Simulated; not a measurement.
Single-point calculation of AlF3

System: AlF3.
Method: B3LYP/def2-SVPD, RKS, dispersion D3(BJ)-ATM.

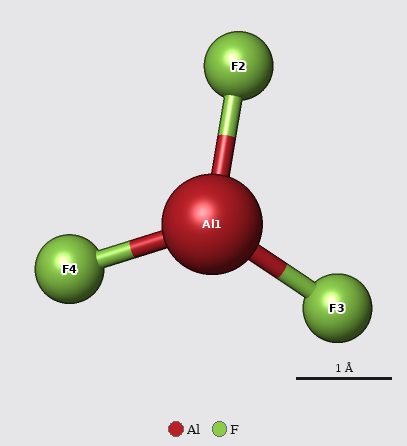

The input geometry (ball-and-stick view, seen on its broad side; atoms are numbered from 1 in the order of the input). Sticks mark near contacts.

Input:
```yaml
crystal:
  periodic: [false, false, false]
  atoms:
    - symbol: Al
      position_ang: [-0.519270, -0.066420, 0.671660]
    - symbol: F
      position_ang: [0.811800, -0.996240, 1.322670]
    - symbol: F
      position_ang: [-0.632660, 1.338700, 1.548260]
    - symbol: F
      position_ang: [-1.860670, -1.030380, 0.545990]
basis:
  gaussian:
    orbitals: def2-SVPD
    ghost_atoms: [{symbol: N, position_ang: [0.224210, 0.297910, -1.009070]}, {symbol: Na, position_ang: [2.061050, -0.662650, -0.076580]}, {symbol: H, position_ang: [-0.276810, -0.165900, -1.760370]}, {symbol: H, position_ang: [0.192340, 1.284970, -1.242570]}]
magnetization: {spin_polarized: false, initial_magnetization: 0}
hamiltonian: {xc: {name: B3LYP}, dispersion: d3bjatm}
```

Hardware: 1 thread of Intel Xeon @ 2.70GHz, 189 GiB of memory available, shared host.

Command:
```bash
dft run input.yaml --threads 1 --pin off --max-ram 2610MiB --events-out events.jsonl --progress --plain --runs-dir runs
```

What the program printed:
```
Functional definition: B3LYP
  name "B3LYP"
  parameter a0 = 0.2
  parameter ax = 0.72
  parameter ac = 0.81
  exchange = (1 - a0 - ax)*slater_x + ax*b88_x + a0*exact_x
  correlation = (1 - ac)*vwn_rpa_c + ac*lyp_c
1180 factors; their error is unknown
mean field evaluation 1: about -14738.7410 eV, gradient 6.4e1 eV
mean field evaluation 2: about -14718.1910 eV, gradient 1.3e2 eV
mean field evaluation 4: about -14745.3879 eV, gradient 5.7e0 eV
mean field evaluation 8: about -14745.5130 eV, gradient 3.0e-2 eV
mean field -14745.51301586 eV, -541.8876084653 hartree, gradient 1.8e-5 eV, S^2 0.000000; 0 other end points of the search recorded, 0 dependent functions left out
reference -14745.51329014 eV, -541.8876185447 hartree; 20, 20 occupied and 127, 127 virtual orbitals, 1180 factors
Total energy: -14745.58246731 eV, -541.8901607588 hartree
```

Key numbers:

| quantity | value |
| --- | --- |
| outcome | converged |
| total energy | −541.890161 hartree |
| SCF energy | −541.887619 hartree |
| dispersion energy | −0.002542 hartree |
| basis functions | 147 |
| SCF solution under orbital rotations | stable |
| wall time | 8.1 s |
| peak memory | 0.26 GiB |
